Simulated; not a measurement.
## Electronic structure of C$_{8}$H$_{10}$N$_{2}$Ni (Ni(dadMe)(CCH)2) in real space

```xyz
21

Ni   -0.4268   -0.4281   -0.0027
N     1.5103   -0.2954    0.0014
C     2.4333   -1.3984    0.0001
C     1.9390    0.9152    0.0110
C     0.9084    1.9423    0.0121
N    -0.3007    1.5093    0.0107
C    -1.4069    2.4285    0.0126
H     2.2267   -2.0321    0.8741
H     3.4822   -1.0618    0.0013
H     2.2268   -2.0306   -0.8748
H     3.0085    1.1664    0.0142
H     1.1560    3.0126    0.0180
H    -1.0741    3.4786    0.0186
H    -2.0366    2.2243   -0.8648
H    -2.0416    2.2151    0.8840
C    -2.2448   -0.4840    0.0025
C    -3.4680   -0.4526    0.0097
H    -4.5429   -0.4505    0.0159
C    -0.4765   -2.2461   -0.0267
C    -0.4391   -3.4690   -0.0489
H    -0.4334   -4.5438   -0.0682
```

Geometry: PBE0-D4/def2-SVP; not at a stationary point (largest force 1.0 eV/Å).

Method: RKS PBE0-D4/def2-TZVP.

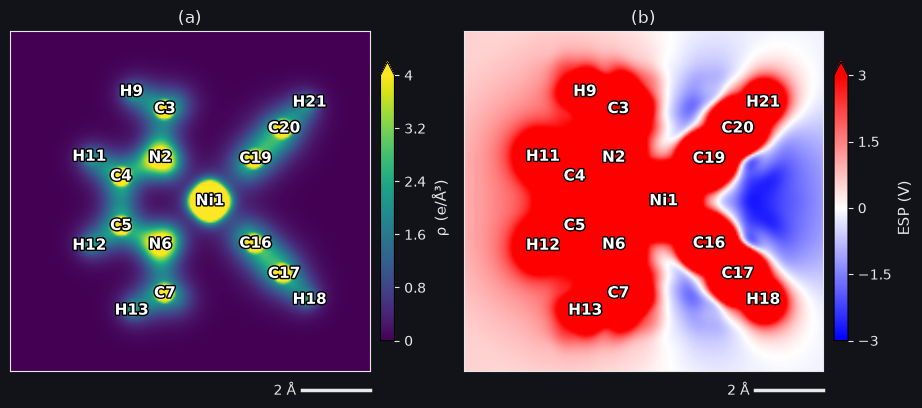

Figure 1. (a) electron density; (b) electrostatic potential on the plane of atoms Ni1, N2 and C3.

What does the map show?

- The plane passes through Ni, N, C and H nuclei.
- C–C (1.22 Å): the density is about 2.7 e/Å³ at the midpoint.
- C–N (1.28 Å): the density is about 2.8 e/Å³ at the midpoint.
- C–Ni (1.82 Å): the density is about 1 e/Å³ at the midpoint.
- Ni–N (1.94 Å): ρ at the midpoint is about 0.67 e/Å³.
- C–H (1.07 Å): ρ is about 2.1 e/Å³ halfway.
- In this plane, outside the dense part of the molecule, the potential is most negative (−2.7 V) near C16 and C19.

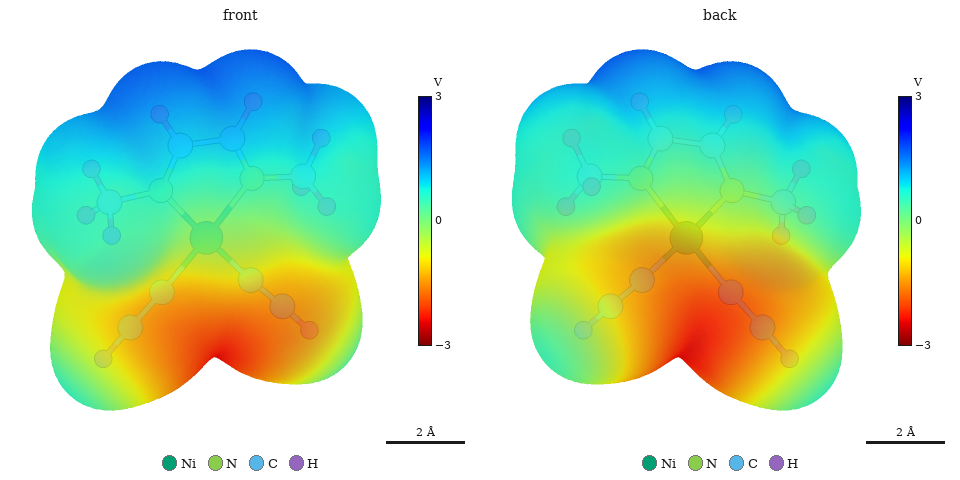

Figure 2. The electrostatic potential painted on the density surface at 0.001 e/bohr³, seen from the front and from behind; the colour scale runs from red (negative) to blue (positive).

Where is the surface potential most negative and most positive?

The most negative region (about −2.4 V) lies over C16, C17, C19 and C20, the most positive (about +1.7 V) over C4, C5, H11 and H12.

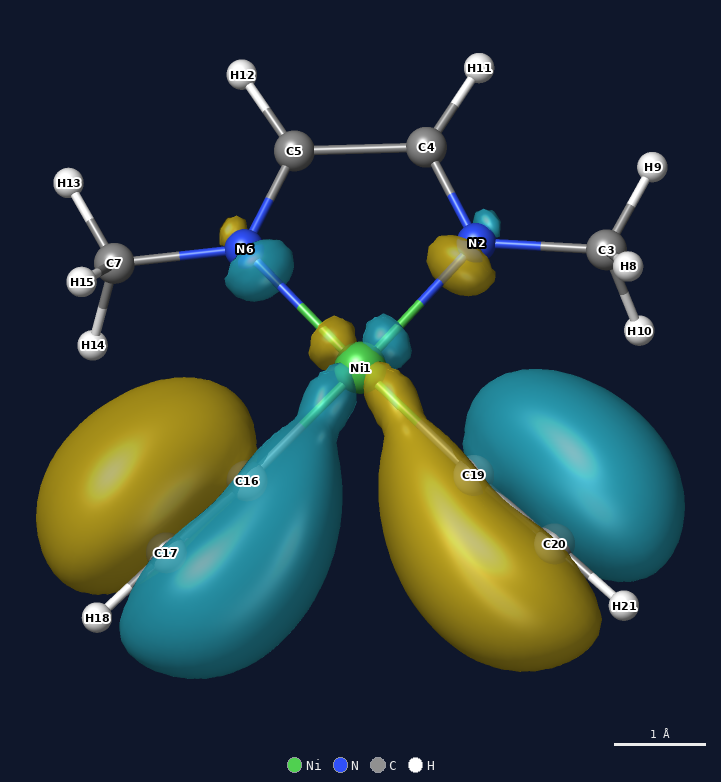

Figure 3. The HOMO−1 at ±0.08 Å⁻³ᐟ² (yellow and cyan are the two phases), seen at a tilt.

What is the character of this orbital?

Its weight (Hirshfeld) is mainly on C20 (about 25 %), C17 (about 25 %), C16 (about 20 %) and C19 (about 20 %). Its energy is −6.14 eV.

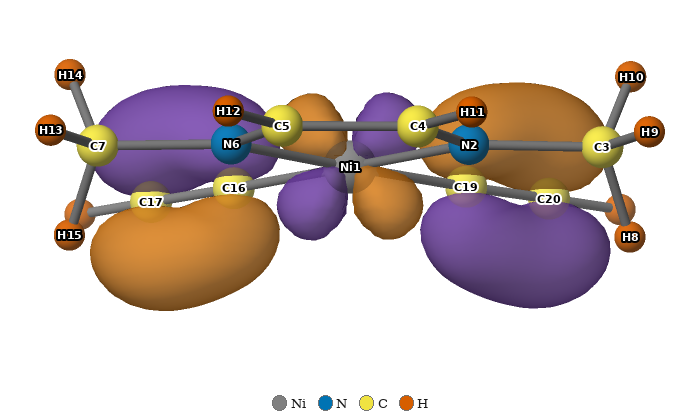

Figure 4. The HOMO at ±0.15 Å⁻³ᐟ² (orange and purple are the two phases), seen from one side.

Describe this orbital and give its energy.

By Hirshfeld shares it lies mainly on C20 (about 20 %), C17 (about 20 %), Ni1 (about 20 %), C16 (about 15 %) and C19 (about 15 %). Its energy is −6.09 eV.

Time and hardware: the PBE0-D4/def2-TZVP single point behind this (21 atoms in its input) needed 11 s of wall time on 4 threads of AMD EPYC 9R45. Launch command: `dft run in.yaml --threads 4 --pin off --events-out ev --progress --plain --max-ram 9574MiB`. The host was shared with other jobs. The program was a development build.
